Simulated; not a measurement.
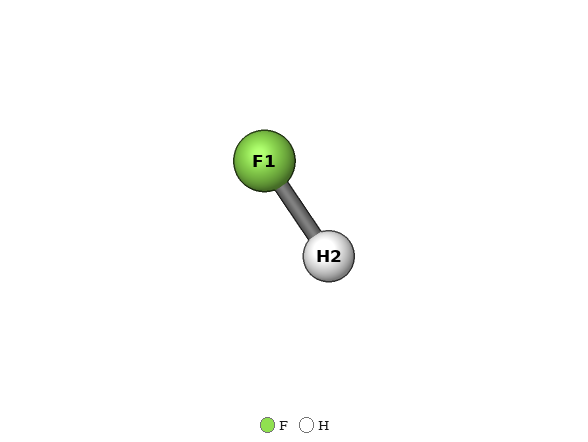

Harmonic vibrations computed with RKS PBE0-D4/def2-TZVP at a stationary point of the same level.

### How many imaginary frequencies does it have?

A minimum: no imaginary frequency, and the lowest mode lies at 4153 cm⁻¹.

### How many vibrational modes are there, and where do they lie?

1 modes: 4153 cm⁻¹.

Cost: the PBE0-D4/def2-TZVP vibrational analysis behind this (2 atoms in its input) needed 1.4 s (wall time) on 4 threads of Arm Neoverse V1. The host was shared, so the time is rough. The program was a development build.
